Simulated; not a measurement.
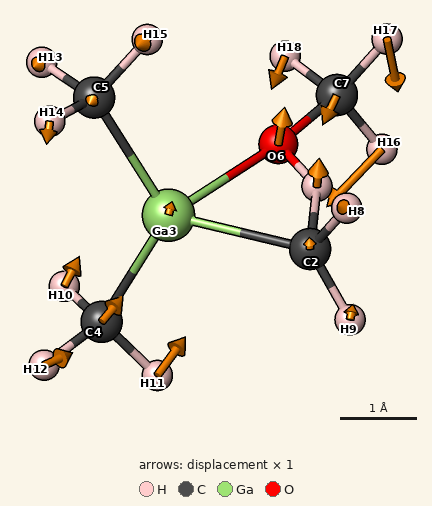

A constrained relaxation of C4H12GaO (multiplicity 2). The starting structure is drawn; orange arrows show the displacements, at their true length. The two geometries are superimposed by the best rigid fit.

Style: ball-and-stick. Shown at a tilt.

The reaction that was planned forms H1–O6 and breaks H1–C2 (atoms numbered from 1 in input order).

Theory: UKS PBE0-D4/def2-SVP.

Input file:
```yaml
crystal:
  periodic: [false, false, false]
  atoms:
    - {symbol: H, position_ang: [0.681700, -1.170900, 0.084600]}
    - {symbol: C, position_ang: [-0.373400, -1.720300, 0.961600]}
    - {symbol: Ga, position_ang: [-0.801100, 0.219300, 0.402500]}
    - {symbol: C, position_ang: [-2.068800, 0.462300, -1.172500]}
    - {symbol: C, position_ang: [-0.322800, 1.683800, 1.733300]}
    - {symbol: O, position_ang: [1.083800, -0.318100, -0.508000]}
    - {symbol: C, position_ang: [2.288600, -0.481400, -1.209100]}
    - {symbol: H, position_ang: [0.086700, -1.999300, 1.909800]}
    - {symbol: H, position_ang: [-0.788400, -2.605400, 0.479200]}
    - {symbol: H, position_ang: [-1.714600, 1.263300, -1.827800]}
    - {symbol: H, position_ang: [-2.136400, -0.450800, -1.770300]}
    - {symbol: H, position_ang: [-3.080500, 0.727200, -0.855900]}
    - {symbol: H, position_ang: [-0.117800, 2.626500, 1.217000]}
    - {symbol: H, position_ang: [-1.128400, 1.873800, 2.447600]}
    - {symbol: H, position_ang: [0.570100, 1.415600, 2.305300]}
    - {symbol: H, position_ang: [2.191100, -1.247300, -1.985400]}
    - {symbol: H, position_ang: [3.102900, -0.751900, -0.529200]}
    - {symbol: H, position_ang: [2.527300, 0.473400, -1.682600]}
basis:
  gaussian: {orbitals: def2-SVP}
magnetization: {spin_polarized: true, initial_magnetization: 1}
hamiltonian: {xc: pbe0, dispersion: d4}
relax: {f_tol: 0.04, max_steps: 150, escape_saddle: false, constraints: [{distance: [0, 5]}, {distance: [0, 1]}]}
```

Launched with:
```bash
dft run in.yaml --threads 4 --pin off --events-out ev --progress --plain --max-ram 66560MiB --backend cuda --devices 0, --max-vram 37GiB
```

**Which element moves most?**

Hydrogen: up to 1.11 Å, against 0.59 Å for oxygen.

**Describe the change and its energy.**

The energy falls by 6.08 kcal/mol in 12 accepted moves (13 points after the start). Largest force component left free by the constraints: 0.73 eV/Å at the start, 0.0093 eV/Å at the end. The line search rejected the trial step at point 11 of the run, counted from 0. The atom that moves furthest after the best rigid fit is H16 (1.11 Å). Largest moves by element: H 1.11 Å, O 0.59 Å, C 0.51 Å, Ga 0.20 Å. Among the contacts that change: Ga3–C4 2.036 → 1.973 Å, C2–Ga3 2.063 → 2.040 Å, Ga3–O6 2.161 → 2.176 Å, C2–H8 1.090 → 1.101 Å. Bond angles that change, for instance: Ga3–O6–C7 171.1° → 123.3°, H1–O6–C7 119.1° → 112.1°, Ga3–C4–H12 112.4° → 110.2°.

Cost: the PBE0-D4/def2-SVP run behind this (18 atoms in its input) took 21 s (wall time) on one NVIDIA H100 GPU, with 4 threads of AMD EPYC 7R13. The host and GPU were shared with other jobs. The program was a development build.
